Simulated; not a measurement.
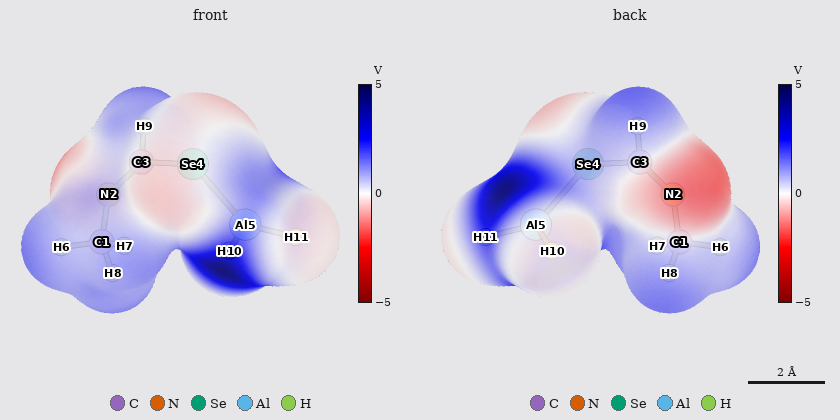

Figure 1: C2H6AlNSe (SMILES CN=C[Se][AlH2]). The electrostatic potential painted on the density surface at 0.004 e/bohr³, seen from the front and from behind; the colour scale runs from red (negative) to blue (positive).

Computed with RKS PBE-D4/def2-SVP.

```xyz
11

C    -1.2145    0.1346    1.3366
N    -0.8484    1.2665    0.5302
C    -0.5348    1.2117   -0.6901
Se   -0.3855   -0.4003   -1.8806
Al   -2.6619   -0.8233   -2.0870
H    -0.6562    0.1760    2.2951
H    -1.0324   -0.8500    0.8454
H    -2.2916    0.2110    1.5991
H    -0.2517    2.1318   -1.2370
H    -3.7040    0.0761   -1.2784
H    -3.0638   -2.0213   -3.0616
```

> Describe the electrostatic potential map.

The most negative region (about −1.5 V, or −35 kcal/mol for a unit charge) lies over N2, the most positive (about +4.1 V, or +95 kcal/mol for a unit charge) over Al5. N2 is a likely acceptor of a hydrogen bond.

Run time: the PBE-D4/def2-SVP relaxation behind this (11 atoms in its input) took 48 s of wall time on 2 threads of Intel Xeon 6975P-C (Granite Rapids), with a peak memory of 0.2 GiB. The host was shared, and the program was a development build.
